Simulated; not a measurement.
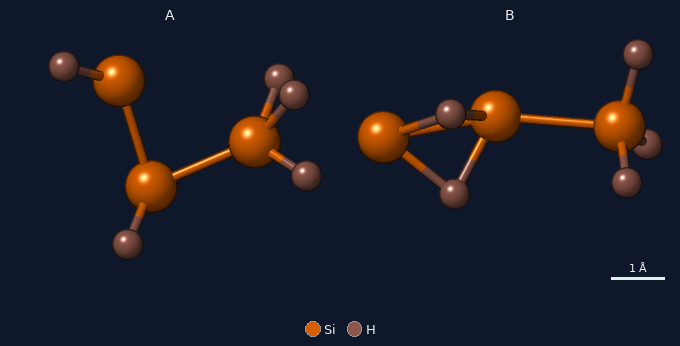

Two geometries of Si3H5 (charge +1), drawn at one scale. One is the start of a relaxation, the other its converged end. A ball-and-stick model, seen face on.

Theory: RKS PBE-D4/def2-SVP. Set-up: force threshold 0.03 eV/Å; at most 250 steps.

**Which of the two is the end point?**

Structure B is the relaxed one. A Si atom moves most after the best rigid fit: 1.80 Å. Largest moves by element: Si 1.80 Å, H 1.44 Å. Among the contacts that change: Si–Si 2.855 → 4.525 Å, H–Si 3.294 → 1.687 Å, H–Si 3.146 → 1.754 Å, H–Si 1.479 → 1.756 Å. Bond angles that change, for instance: Si–Si–Si 80.1° → 156.4°, Si–Si–H 124.7° → 48.7°, Si–Si–H 114.8° → 51.4°. Over 34 accepted moves (37 points after the start) the energy falls by 4.337 eV. The largest force component goes from 3.1 to 0.022 eV/Å. The line search rejected the trial steps at points 12, 21, 30 of the run, counted from 0.

The run behind this (8 atoms in its input) took 37 s on 2 threads of Arm Neoverse V2. The command was `dft run in.yaml --threads 2 --pin off --events-out ev --progress --plain --max-ram 4352MiB`. The host was shared, and the program was a development build.
